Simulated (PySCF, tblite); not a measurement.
# C8H13FO: geometry, infrared bands and NMR shifts

Wanted: the infrared bands and NMR shifts of C8H13FO (`CCOCC1=C[C@@](C)(F)C1`), by calculation.

The runs use tblite 0.8.0 and PySCF 2.14.0, with density-fitted response routines of our own; the level of theory stands in each step. All values are computed, except where a source is named. Atoms count from 0, in the outputs and in this text.

### 1 The molecule as given

23 atoms, charge 0, multiplicity 1; geometry from: force field or distance geometry start.

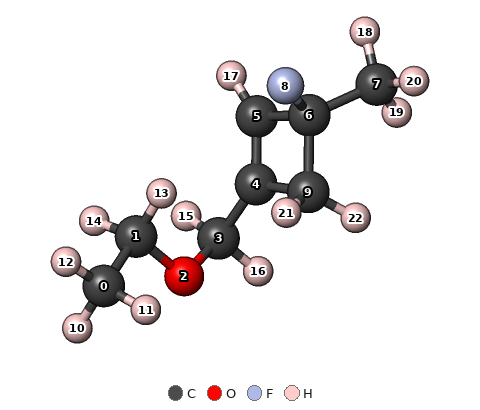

The starting geometry (carbon dark grey, oxygen red, fluorine light blue, hydrogen pink), atoms numbered.

### 2 Optimising the geometry with GFN2-xTB

The job: settings as JSON, then the geometry in Å.

```
{"job": {"kind": "relax", "xc": "GFN2-xTB", "basis": "xTB"}, "charge": 0, "multiplicity": 1}
C     -3.386500    -0.058500     0.629300
C     -2.177800     0.298400    -0.216900
O     -1.704800    -0.944800    -0.717000
C     -0.590500    -0.794900    -1.525900
C      0.460100    -0.192600    -0.616800
C      1.188600     0.914100    -0.606300
C      1.866200     0.526300     0.656900
C      3.360000     0.274100     0.453100
F      1.604300     1.402900     1.689300
C      1.040500    -0.727000     0.650600
H     -4.170100    -0.548400    -0.003600
H     -3.059500    -0.813700     1.374500
H     -3.852300     0.818100     1.142400
H     -1.394500     0.807100     0.371800
H     -2.573100     0.904900    -1.054100
H     -0.751900    -0.184100    -2.391200
H     -0.223700    -1.803700    -1.815200
H      1.297700     1.782700    -1.233400
H      3.781900     1.223900     0.081100
H      3.530900    -0.503100    -0.313400
H      3.859400     0.047300     1.413200
H      0.310700    -0.721500     1.495500
H      1.579700    -1.680500     0.546300
```

Command:

```console
$ OMP_NUM_THREADS=1 python probes_run.py task.json out
```

The driver reads the jobs from task.json and runs them one after another.

The log of the run:

```text
step      E/eV     max force
  0    -884.15771    2.140
  1    -884.37343    1.058
  2    -884.43475    0.930
  3    -884.48053    0.499
  4    -884.51045    0.373
  5    -884.53337    0.254
  6    -884.54221    0.200
  7    -884.55300    0.182
  8    -884.55967    0.195
  9    -884.56619    0.158
 10    -884.57164    0.170
 11    -884.57660    0.150
 12    -884.58052    0.139
 13    -884.58384    0.143
 14    -884.58702    0.138
 15    -884.59029    0.152
 16    -884.59338    0.123
 17    -884.59608    0.123
 18    -884.59830    0.095
 19    -884.60021    0.100
 20    -884.60202    0.128
 21    -884.60380    0.113
 22    -884.60544    0.094
 23    -884.60695    0.092
 24    -884.60849    0.088
 25    -884.61019    0.093
 26    -884.61190    0.075
 27    -884.61339    0.077
 28    -884.61469    0.086
 29    -884.61600    0.093
 30    -884.61739    0.078
 31    -884.61857    0.065
 32    -884.61942    0.068
 33    -884.62016    0.084
 34    -884.62096    0.084
 35    -884.62175    0.062
 36    -884.62238    0.053
 37    -884.62282    0.061
 38    -884.62323    0.068
 39    -884.62367    0.058
 40    -884.62407    0.042
 41    -884.62437    0.040
 42    -884.62462    0.033
 43    -884.62487    0.034
 44    -884.62512    0.039
 45    -884.62536    0.034
 46    -884.62558    0.030
 47    -884.62576    0.028
 48    -884.62590    0.025
 49    -884.62603    0.022
 50    -884.62616    0.027
 51    -884.62635    0.038
 52    -884.62662    0.041
 53    -884.62692    0.030
 54    -884.62715    0.027
 55    -884.62732    0.028
 56    -884.62747    0.028
 57    -884.62765    0.030
 58    -884.62784    0.027
 59    -884.62804    0.034
 60    -884.62824    0.038
 61    -884.62845    0.029
 62    -884.62865    0.030
 63    -884.62884    0.029
 64    -884.62906    0.034
 65    -884.62931    0.036
 66    -884.62959    0.032
 67    -884.62985    0.030
 68    -884.63007    0.034
 69    -884.63024    0.032
 70    -884.63038    0.024
 71    -884.63049    0.020
 72    -884.63057    0.018
 73    -884.63064    0.016
 74    -884.63070    0.015
 75    -884.63075    0.015
 76    -884.63080    0.014
 77    -884.63085    0.018
 78    -884.63090    0.017
 79    -884.63095    0.016
 80    -884.63102    0.016
 81    -884.63109    0.018
 82    -884.63116    0.019
 83    -884.63125    0.019
 84    -884.63134    0.021
 85    -884.63142    0.022
 86    -884.63148    0.019
 87    -884.63153    0.013
 88    -884.63157    0.014
 89    -884.63162    0.014
 90    -884.63165    0.011
 91    -884.63168    0.012
 92    -884.63172    0.015
 93    -884.63177    0.019
 94    -884.63183    0.021
 95    -884.63190    0.023
 96    -884.63198    0.023
 97    -884.63208    0.021
 98    -884.63219    0.028
 99    -884.63229    0.024
100    -884.63236    0.014
101    -884.63240    0.014
102    -884.63244    0.016
103    -884.63248    0.019
104    -884.63252    0.013
105    -884.63254    0.010
106    -884.63256    0.007
```

Step by step: (not every step is listed)

```csv
step,energy from step 0 (eV),largest force (eV/Å)
0,0.0000,2.1404
1,-0.2157,1.0584
2,-0.2770,0.9304
3,-0.3228,0.4991
4,-0.3527,0.3726
5,-0.3757,0.2538
6,-0.3845,0.2004
7,-0.3953,0.1818
8,-0.4020,0.1948
17,-0.4384,0.1226
26,-0.4542,0.0753
35,-0.4640,0.0625
44,-0.4674,0.0391
53,-0.4692,0.0300
62,-0.4709,0.0303
71,-0.4728,0.0200
80,-0.4733,0.0160
89,-0.4739,0.0145
98,-0.4745,0.0279
101,-0.4747,0.0140
102,-0.4747,0.0164
103,-0.4748,0.0187
104,-0.4748,0.0133
105,-0.4748,0.0101
106,-0.4749,0.0071
```

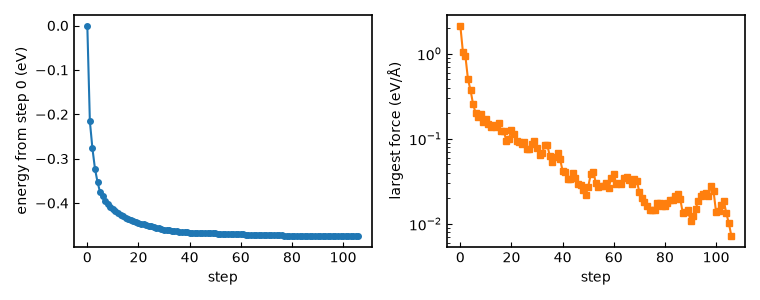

Energy and largest force along the relaxation.

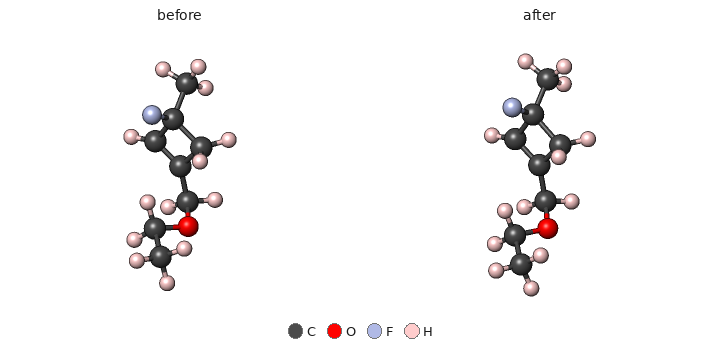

The geometry before (left) and after (right).

Close pairs (by a distance rule), those that changed most:

```
  bond  before (Å)  after (Å)  change (Å)
 C6–C9       1.501      1.554      +0.054
C0–H10       1.120      1.086      -0.034
C0–H12       1.117      1.086      -0.031
C3–H15       1.071      1.102      +0.031
C9–H21       1.116      1.088      -0.029
 C5–C6       1.485      1.511      +0.026
 O2–C3       1.385      1.409      +0.024
C0–H11       1.110      1.086      -0.024
```

The next job starts from the end point, and lists it.

### 3 Vibrational analysis with GFN2-xTB

The job: settings as JSON, then the geometry in Å.

```
{"job": {"kind": "ir", "xc": "GFN2-xTB", "basis": "xTB"}, "charge": 0, "multiplicity": 1}
C     -3.633984    -0.149933     0.580639
C     -2.406290     0.237060    -0.226657
O     -1.770739    -0.946268    -0.668349
C     -0.594387    -0.712951    -1.408144
C      0.511362    -0.150186    -0.580166
C      1.299670     0.923763    -0.647613
C      2.077842     0.547417     0.591673
C      3.556553     0.263054     0.422675
F      1.918251     1.437249     1.644634
C      1.123827    -0.675132     0.698532
H     -4.304932    -0.747578    -0.030030
H     -3.338149    -0.738592     1.444434
H     -4.153609     0.742930     0.916702
H     -1.716146     0.833092     0.388061
H     -2.695567     0.846893    -1.097723
H     -0.795425    -0.042220    -2.258991
H     -0.300768    -1.696814    -1.790502
H      1.396864     1.754613    -1.320183
H      4.085198     1.192407     0.221479
H      3.706938    -0.421365    -0.407221
H      3.955011    -0.176753     1.334308
H      0.470445    -0.643707     1.567870
H      1.603283    -1.649996     0.634650
```

The log of the run:

```text
mode    cm-1     km/mol
  1      29.3      1.62
  2      44.2      1.04
  3      70.0      1.24
  4     114.2      0.99
  5     164.9      5.31
  6     191.7      0.18
  7     208.2      2.75
  8     259.2      1.66
  9     291.8      3.11
 10     311.9      0.66
 11     349.3     11.74
 12     385.2      0.33
 13     445.1      3.24
 14     470.9      4.82
 15     545.3      1.29
 16     653.9     16.64
 17     778.9      3.28
 18     792.9     14.36
 19     839.0      1.36
 20     882.4     15.90
 21     898.8     25.33
 22     936.7     10.94
 23     950.9      2.13
 24     959.8      1.24
 25     996.8      8.17
 26    1037.1      4.33
 27    1058.1     29.19
 28    1085.8     17.52
 29    1109.7     79.97
 30    1116.1      6.59
 31    1141.6     16.78
 32    1153.2     13.58
 33    1169.2     94.97
 34    1183.3      3.64
 35    1222.7     18.40
 36    1253.4      0.91
 37    1280.1     40.70
 38    1292.0     25.45
 39    1311.2     27.88
 40    1346.9      7.71
 41    1390.3     10.56
 42    1401.0      8.62
 43    1437.1      0.96
 44    1442.4      4.52
 45    1471.5      1.29
 46    1474.7      2.74
 47    1481.3      3.10
 48    1494.6      4.86
 49    1498.6      1.20
 50    1704.7      8.62
 51    2841.3     67.25
 52    2850.7     66.55
 53    2884.8     47.05
 54    2935.5     21.23
 55    3002.1     25.56
 56    3017.4     14.72
 57    3035.8     18.30
 58    3039.4     15.82
 59    3047.5     24.68
 60    3050.5     26.32
 61    3053.6     19.91
 62    3054.4     23.38
 63    3138.8     28.60
```

The strongest bands and the atoms that carry them (share of the mass-weighted mode):

```csv
cm⁻¹,km/mol,atoms
1058,29.2,"C3 23 %, O2 22 %, C0 11 %, C1 11 %"
1110,80.0,"O2 29 %, C1 23 %, C3 16 %"
1169,95.0,C6 52 %
1280,40.7,"C6 26 %, C4 16 %, C9 14 %"
2841,67.2,"H14 75 %, H13 16 %"
2851,66.5,H15 93 %
2885,47.0,"H13 77 %, H14 18 %"
3139,28.6,H17 92 %
```

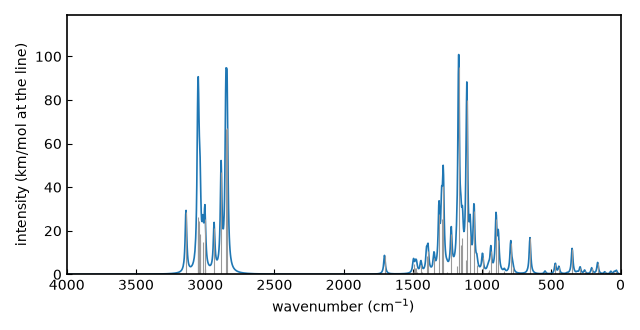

The infrared spectrum from these modes, unscaled. Lines are broadened to a width of 14 cm⁻¹ (Lorentzian).

### 4 NMR shieldings: PBE0/pcSseg-1

Same as in step 3 but for these lines:

```diff
@@ -1,2 +1,2 @@
-{"job": {"kind": "ir", "xc": "GFN2-xTB", "basis": "xTB"}, "charge": 0, "multiplicity": 1}
+{"job": {"kind": "nmr", "xc": "PBE0", "basis": "pcSseg-1"}, "charge": 0, "multiplicity": 1}
 C     -3.633984    -0.149933     0.580639
```

With the program's defaults for keys left out, this is: GIAO PBE0/pcSseg-1 NMR shielding, non-relativistic, gas phase.

The log of the run:

```text
coarse grid: 18920 points
cycle   1  E = -486.8867581782  dE =  1.335e+00  |g| = 7.521e-01  |ddm| = 4.186e+00
cycle   2  E = -486.8098934235  dE =  7.686e-02  |g| = 1.032e+00  |ddm| = 1.532e+00
cycle   3  E = -486.9942319088  dE = -1.843e-01  |g| = 1.211e-01  |ddm| = 9.850e-01
cycle   4  E = -486.9969351492  dE = -2.703e-03  |g| = 3.915e-02  |ddm| = 1.319e-01
cycle   5  E = -486.9972642628  dE = -3.291e-04  |g| = 7.653e-03  |ddm| = 4.105e-02
cycle   6  E = -486.9972725679  dE = -8.305e-06  |g| = 4.281e-03  |ddm| = 9.483e-03
cycle   7  E = -486.9972766431  dE = -4.075e-06  |g| = 8.596e-04  |ddm| = 4.253e-03
final grid: 182312 points
cycle   8  E = -487.0765563853  dE = -5.757e-05  |g| = 1.311e-02  |ddm| = 5.055e-02
cycle   9  E = -487.0765261195  dE =  3.027e-05  |g| = 1.860e-02  |ddm| = 2.406e-02
cycle  10  E = -487.0765917760  dE = -6.566e-05  |g| = 1.866e-03  |ddm| = 1.438e-02
cycle  11  E = -487.0765924940  dE = -7.180e-07  |g| = 1.872e-04  |ddm| = 1.819e-03
cycle  12  E = -487.0765924987  dE = -4.711e-09  |g| = 1.200e-04  |ddm| = 2.766e-04
cycle  13  E = -487.0765925016  dE = -2.852e-09  |g| = 3.494e-05  |ddm| = 1.162e-04
cycle  14  E = -487.0765925018  dE = -2.490e-10  |g| = 1.209e-05  |ddm| = 3.727e-05
converged SCF energy = -487.0765925018

GIAO shielding tensors (ppm)
atom      isotropic    diamagn.    paramagn.     s11        s22        s33       span
  0 C      169.015     246.077     -77.062    154.069    166.808    186.169     32.100
  1 C      118.676     247.863    -129.187     85.746    106.032    164.250     78.504
  2 O      288.222     397.369    -109.147    266.885    281.834    315.947     49.062
  3 C      115.126     242.219    -127.093     89.084    101.486    154.809     65.725
  4 C       27.206     262.349    -235.143    -91.141     23.628    149.130    240.271
  5 C       39.431     253.449    -214.018    -61.035     42.028    137.299    198.334
  6 C       93.050     249.201    -156.150     65.442     70.272    143.438     77.995
  7 C      161.591     249.247     -87.656    141.984    157.587    185.203     43.219
  8 F      343.145     474.526    -131.381    314.078    335.195    380.163     66.085
  9 C      140.925     248.500    -107.575    122.816    141.413    158.547     35.731
 10 H       30.228      27.302       2.927     26.264     28.182     36.239      9.975
 11 H       30.303      29.956       0.347     26.065     29.196     35.648      9.582
 12 H       30.679      27.377       3.302     26.694     27.822     37.522     10.829
 13 H       27.891      33.981      -6.089     22.654     30.375     30.644      7.990
 14 H       28.492      31.106      -2.614     24.572     27.902     33.002      8.430
 15 H       27.627      30.911      -3.284     23.003     28.117     31.761      8.758
 16 H       27.345      29.364      -2.019     22.888     26.760     32.388      9.499
 17 H       25.236      35.312     -10.076     24.209     24.731     26.767      2.558
 18 H       29.969      28.249       1.720     26.440     27.798     35.669      9.228
 19 H       30.693      29.938       0.755     26.821     29.333     35.925      9.104
 20 H       29.913      28.420       1.493     26.483     27.805     35.451      8.968
 21 H       28.742      31.842      -3.100     26.009     28.418     31.799      5.790
 22 H       29.358      32.082      -2.724     25.766     29.344     32.965      7.199
```

Wall time 62 s (1 thread of Arm Neoverse V2, shared host); peak memory 1.1 GiB.

Shifts follow as δ = σ(reference) − σ, with reference shieldings (ppm) from runs at the same level and on the same kind of geometry: 1H TMS 31.72, 13C TMS 186.9, 19F CFCl3 170.9, 17O H2O 336.1. The references are single molecules in the gas phase, so shifts against H2O, NH3 or PH3 are not on the usual liquid scales. Atoms listed in one row are averaged.

| atoms | environment | σ (ppm) | δ (ppm) | δ scaled to CDCl3 |
| --- | --- | --- | --- | --- |
| C4 | fully substituted alkene carbon | 27.2 | 159.7 | 154.0 |
| C5 | alkene CH | 39.4 | 147.5 | 142.0 |
| C6 | allylic fully substituted sp3 carbon bonded to F | 93.1 | 93.9 | 89.7 |
| C3 | allylic sp3 CH2 bonded to O | 115.1 | 71.8 | 68.2 |
| C1 | sp3 CH2 bonded to O | 118.7 | 68.2 | 64.7 |
| C9 | allylic sp3 CH2 | 140.9 | 46.0 | 43.0 |
| C7 | methyl carbon | 161.6 | 25.3 | 22.8 |
| C0 | methyl carbon | 169.0 | 17.9 | 15.6 |
| H17 | hydrogen on an alkene CH | 25.24 | 6.48 | 6.22 |
| H16 | hydrogen on an allylic sp3 CH2 bonded to O | 27.35 | 4.37 | 4.23 |
| H15 | hydrogen on an allylic sp3 CH2 bonded to O | 27.63 | 4.09 | 3.96 |
| H13 | hydrogen on an sp3 CH2 bonded to O | 27.89 | 3.83 | 3.71 |
| H14 | hydrogen on an sp3 CH2 bonded to O | 28.49 | 3.22 | 3.15 |
| H21 | hydrogen on an allylic sp3 CH2 | 28.74 | 2.98 | 2.91 |
| H22 | hydrogen on an allylic sp3 CH2 | 29.36 | 2.36 | 2.33 |
| H18, H19, H20 | hydrogen on a methyl carbon | 30.19 | 1.53 | 1.54 |
| H10, H11, H12 | hydrogen on a methyl carbon | 30.40 | 1.31 | 1.34 |
| O2 | ether oxygen | 288.2 | 47.9 | – |
| F8 | fluorine on an sp3 carbon | 343.1 | -172.2 | – |

The scaled column applies a straight-line fit of computed shieldings to shifts measured in CDCl3, and one for carbons that bear F (root-mean-square error 0.16 ppm for H, 1.9 ppm for C).

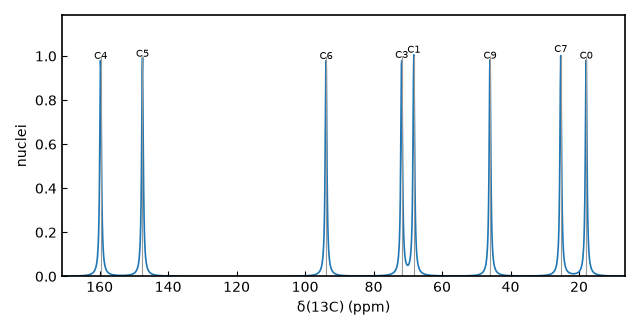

13C lines at the computed shifts, without couplings. Lines are broadened to a width of 0.57 ppm (Lorentzian).

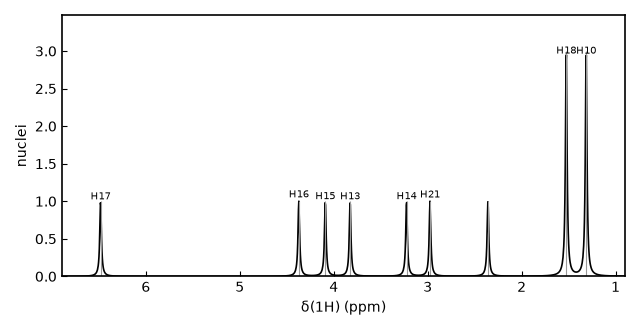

1H lines at the computed shifts, without couplings. Lines are broadened to a width of 0.02 ppm (Lorentzian).

Charges from the same density, by scheme (e):

| atoms | Mulliken | IAO | Hirshfeld | ESP fit |
| --- | --- | --- | --- | --- |
| C0 | -0.28 | -0.42 | -0.12 | -0.46 |
| C1 | 0.01 | -0.04 | 0.00 | 0.39 |
| O2 | -0.52 | -0.40 | -0.14 | -0.34 |
| C3 | 0.22 | -0.07 | 0.00 | -0.25 |
| C4 | -0.32 | 0.01 | 0.01 | 0.30 |
| C5 | -0.03 | -0.20 | -0.06 | -0.59 |
| C6 | 0.03 | 0.33 | 0.11 | 0.74 |
| C7 | -0.20 | -0.44 | -0.13 | -0.64 |
| F8 | -0.33 | -0.33 | -0.13 | -0.31 |
| C9 | -0.04 | -0.29 | -0.09 | -0.47 |

Hirshfeld charges:

C0 -0.12; C1 0.00; O2 -0.14; C3 0.00; C4 0.01; C5 -0.06; C6 0.11; C7 -0.13; F8 -0.13; C9 -0.09; H10 0.04; H11 0.04; H12 0.05; H13 0.03; H14 0.03; H15 0.04; H16 0.05; H17 0.05; H18 0.04; H19 0.04; H20 0.04; H21 0.04; H22 0.04

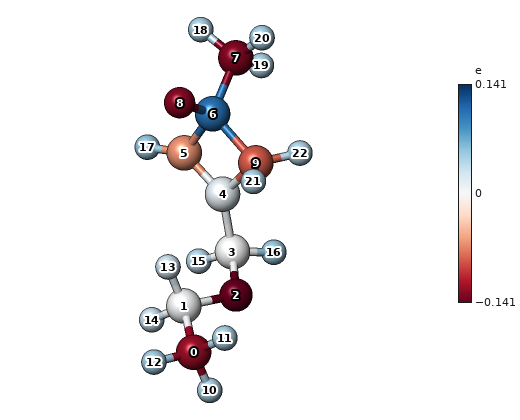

Hirshfeld charges, as colours on the atoms.

Mayer bond orders: C0–C1 1.07, C1–O2 0.91, O2–C3 0.95, C3–C4 1.01, C4–C5 1.73, C5–C6 0.97, C6–C7 1.01, C6–F8 0.87, C6–C9 0.99, C9–C4 1.03.

Ring of atoms C4, C5, C6, C9: NICS(0) -0.1, NICS(1) -2.6, NICS(1)zz 1.0 ppm.

Orbitals, density, ELF and potential are computed afterwards from the orbital file.

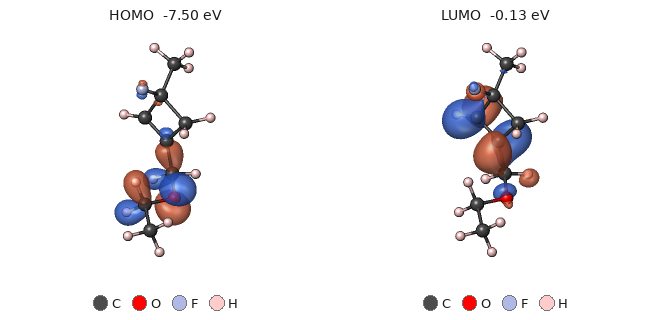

Frontier orbitals at PBE0/pcSseg-1; each surface holds 70 % of the orbital's density, blue and red mark the sign.

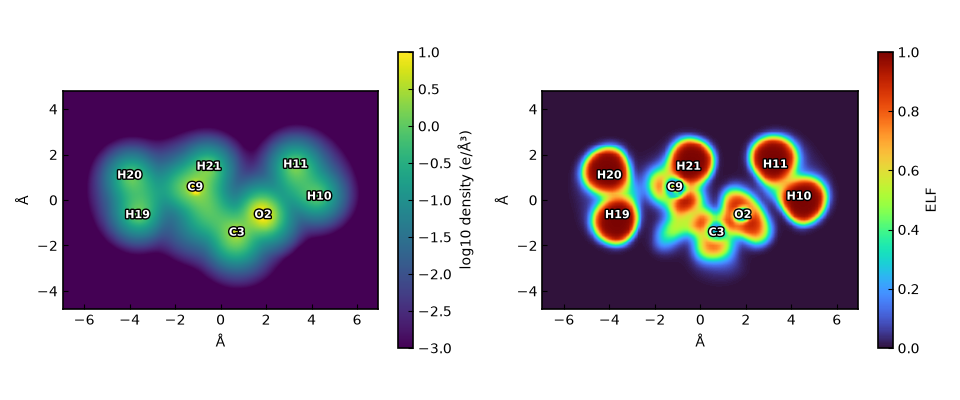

Density (left) and ELF (right) in a plane through or near 8 of the atoms.

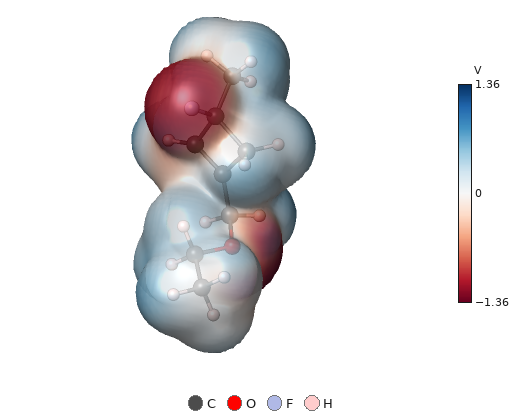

Electrostatic potential on the surface of density 0.002 e/bohr³; red is low, blue high. It runs from -1.36 V near O2 to 0.82 V near H17.

### 5 Outcome

| quantity | value |
| --- | --- |
| strongest single infrared mode (GFN2-xTB) | 1169 cm⁻¹, 95 km/mol |
| zero-point energy (GFN2-xTB) | 120.2 kcal/mol |
| 13C shifts against TMS (PBE0/pcSseg-1) | 159.7, 147.5, 93.9, 71.8, 68.2, 46.0, 25.3, 17.9 ppm |
| 1H shifts against TMS (PBE0/pcSseg-1) | 6.48, 4.37, 4.09, 3.83, 3.22, 2.98, 2.36, 1.53, 1.31 ppm |
| 17O shifts against H2O (PBE0/pcSseg-1) | 47.9 ppm |
| 19F shifts against CFCl3 (PBE0/pcSseg-1) | -172.2 ppm |
| surface potential, least and greatest | -1.36 V and 0.82 V |

What this shows: The optimisation took 106 steps and gained 0.475 eV; among the bonded pairs, C6–C9 changed most, from 1.501 to 1.554 Å. No mode is imaginary among the 63: a minimum at this level. The strongest single mode, at 1169 cm⁻¹, moves mainly C6. Unscaled tight-binding wavenumbers are off by several per cent, some by more. Its intensities can rank the bands wrongly. H17 (hydrogen on an alkene CH) lies farthest downfield among hydrogen, at 6.48 ppm; a vinylic proton, deshielded by the sp2 carbon and the C=C anisotropy. At PBE0/pcSseg-1: The largest span, 240 ppm, is at C4, where the paramagnetic term is -235 ppm.
